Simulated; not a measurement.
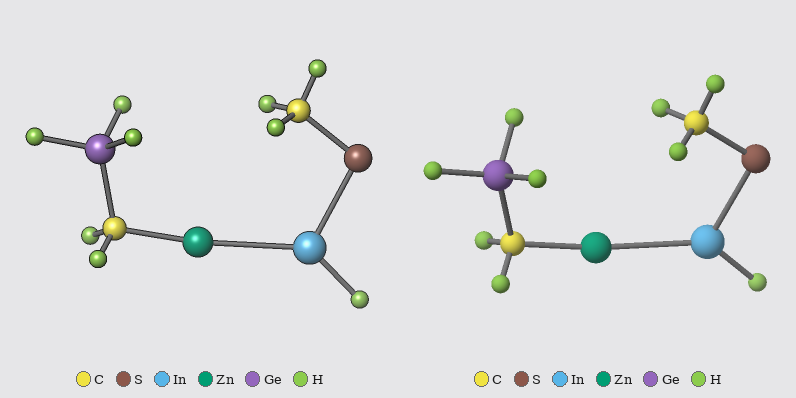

The picture comes from a calculation with the program.

The same structure drawn twice, from different directions.

### What is the molecular formula?

C₂H₉GeInSZn, 15 atoms: 2 carbon, 9 hydrogen, 1 germanium, 1 indium, 1 sulfur and 1 zinc.

### How many bonds of each kind are drawn?

5 C–H, 3 Ge–H, 1 C–S, 1 In–S, 1 In–Zn, 1 C–Zn, 1 C–Ge, 1 In–H.

### What is the point group of this geometry?

Cs.

### Give a SMILES string for it.

C[S][InH][Zn][CH2][GeH3]

Timing: the PBE0-D4/def2-TZVP relaxation behind this (15 atoms in its input) took 3.2 min of wall time on one NVIDIA H100 GPU, with 2 threads of AMD EPYC 7R13. The host and GPU were shared, and the program was a development build.
